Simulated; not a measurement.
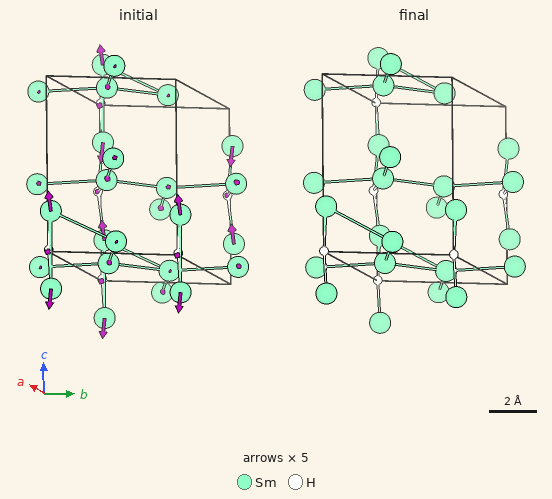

The structure of crystalline Sm₃H (a generated structure, set up in P1) (coarse preliminary run) before (left) and after (right) a relaxation, at one scale. The purple arrows give the displacements (the part carried along by the change of the cell is left out), magnified 5 times.

The picture is a ball-and-stick view of the cell of the calculation, seen from a free direction.

All numbers below come from DFT PBE, scalar-relativistic, plane waves, PAW; 4f electrons in the core of a trivalent norm-conserving potential.

Input
```yaml
crystal:
  lattice:
    - [5.7730321342, 0.0524901984, 0.0642156422]
    - [-2.8410582218, 4.8725139597, -0.038530313]
    - [0.0916812476, -0.010587968, 7.793469934]
  atoms:
    - { symbol: Sm, position: [0.0238628326, 1.0358779537, 0.2267828069] }
    - { symbol: Sm, position: [0.0368139713, 1.0373710802, 0.7822933809] }
    - { symbol: Sm, position: [0.3468892251, 0.6691737218, 0.012834933] }
    - { symbol: Sm, position: [0.3240363885, 0.6446976006, 0.4882584297] }
    - { symbol: Sm, position: [0.6536124701, 0.325532053, -0.0029478669] }
    - { symbol: Sm, position: [0.6121052799, 0.2992628684, 0.4770449866] }
    - { symbol: H, position: [-0.0080599082, 0.0033857082, 0.0105509228] }
    - { symbol: H, position: [0.0107397407, -0.015300986, 0.5051824071] }
basis:
  ecutwfc: 690
kpoints:
  mp_grid: { grid: [6, 6, 4] }
hamiltonian:
  xc: pbe
  pseudopotentials:
    kind: paw
    paw: { Sm: "pseudopotentials/pbe/nc/lanthanide_3plus/Sm.nc.paw" }
scf:
  occupations: { method: gaussian, width: 0.2 }
  lower_state_search: "off"
output:
  forces: true
  stress: true
  eigenvalues: true
relax:
  adjacent_minimum: "off"
  f_tol: 0.025
  max_steps: 60
  cell: { stress_tol: 0.25 }
```

Run as
```bash
dft run input.yaml --threads 1 --pin off --max-ram 2560MiB --backend cpu --events-out ev --progress --plain --runs-dir out
```

> Summarise the run.

The run was cut off at its time limit before the relaxation converged, so the last structure is only a point on the way. After 1 geometry step the energy has fallen by 127 meV per atom. Largest force component: 4.5 eV/Å at the start, 0.49 eV/Å at the end. Pressure: 2.41 GPa at the start and 0.28 GPa at the end. The atom that moves furthest relative to the cell is Sm1 (0.20 Å along [−1 −1 3]). Largest moves by element: Sm 0.20 Å, H 0.07 Å. The volume changes by +0.9 %, with a 5.774 → 5.753 Å (−0.4 %), b 5.640 → 5.654 Å (+0.2 %), c 7.794 → 7.886 Å (+1.2 %), γ 119.7° → 119.9°. Some distances before and after: Sm1–Sm2 3.463 → 3.882 Å, Sm1–H7 1.697 → 1.947 Å, Sm1–H8 2.188 → 2.015 Å, Sm2–H7 1.791 → 1.962 Å. Bond angles that change, for instance: Sm3–Sm1–H7 67.2° → 64.0°, Sm1–Sm3–Sm5 153.9° → 151.0°, Sm3–Sm1–H8 124.9° → 127.2°. The space group stays P1 (No. 1).

The PBE cell relaxation behind this (8 atoms in its input) was stopped at its time limit after 6.6 min of wall time on one thread of Arm Neoverse V1, with a peak memory of 1.2 GiB. The host was shared with other jobs. The program was a development build.
